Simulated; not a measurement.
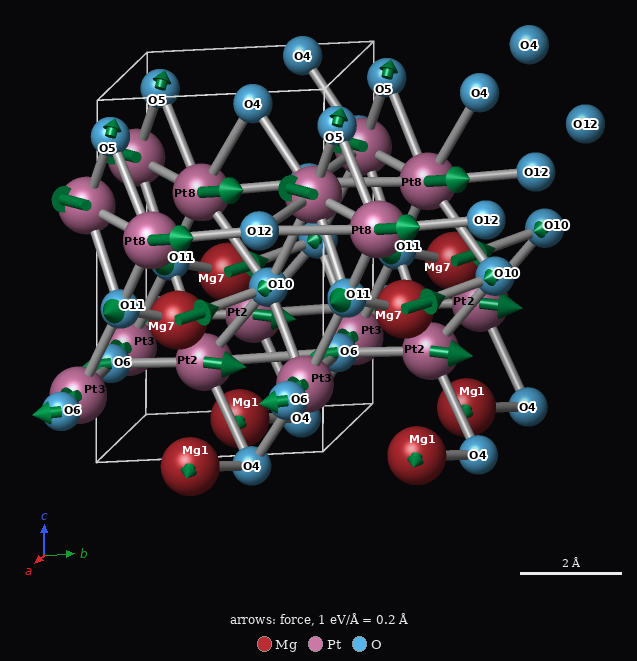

Starting geometry of crystalline MgPt$_{2}$O$_{3}$ (built on the CeAl2Cu3-65 type type) with the computed forces as green arrows. A ball-and-stick model of the cell of the calculation, repeated 2 × 2 × 1 with one cell outlined, seen slightly off an axis.

Case: shaken.

Level of theory: DFT, PBEsol, plane waves, PAW. Settings: plane-wave cutoff 420 eV; k-point mesh 4 × 4 × 2; occupations fermi dirac; smearing width 0.05 eV; no spin polarisation; cell and atoms relaxed; force threshold 0.01 eV/Å; at most 120 steps.

> Is this structure relaxed? If not, where do the atoms go?

It isn't relaxed: the largest force vector, on a Pt atom, is 7.25 eV/Å. The final displacements have little in common with the starting forces (cosine between the two patterns 0.21). Over 16 accepted moves (20 points after the start) the energy falls by 724 meV per atom. The largest force component goes from 7.1 to 0.0005 eV/Å. The pressure goes from 14.44 to 0.00 GPa. The line search rejected the trial step at point 9 of the run, counted from 0. At 3 points the geometry stayed and the basis and grid were re-selected for the new cell (energy shift of 7.5 meV per atom at most each time). The atom that moves furthest relative to the cell is an O atom (1.45 Å along [2 3 0]). By element the largest moves are O 1.45 Å, Mg 0.57 Å, Pt 0.34 Å. The drawn cell changes as follows: a 4.751 → 4.224 Å (−11.1 %), b 4.576 → 4.224 Å (−7.7 %), c 7.332 → 7.980 Å (+8.8 %), α 89.0° → 90.0°, β 90.9° → 90.0°, γ 112.2° → 97.0°; the volume changes by −4.3 %. Some distances before and after: Mg–O 3.489 → 2.199 Å, O–Pt 2.242 → 3.462 Å, O–Pt 2.275 → 3.443 Å, O–Pt 2.312 → 3.443 Å. New near contacts form: Mg–O (2.78 → 2.03 Å), Mg–O (2.95 → 2.03 Å), Mg–O (3.23 → 2.20 Å), Mg–O (3.49 → 2.20 Å). Near contacts open: O–Pt (2.24 → 3.46 Å), O–Pt (2.25 → 3.46 Å), O–Pt (2.27 → 3.44 Å), O–Pt (2.31 → 3.44 Å). Bond angles that change, for instance: O–Mg–O 157.9° → 96.9°, O–Mg–O 152.4° → 96.9°, Pt–O–Pt 108.4° → 160.9°. The space group (tolerance 0.01 Å) goes from P1 (No. 1) to Cmcm (No. 63). Cost: 5.3 min on 1 × NVIDIA H100 80GB HBM3 with 2 threads of AMD EPYC 7R13 Processor (Zen 3), on a shared host, peak memory 1.1 GiB.

Limits of the set-up: the k-point mesh may be coarse for a cell with partly filled bands.
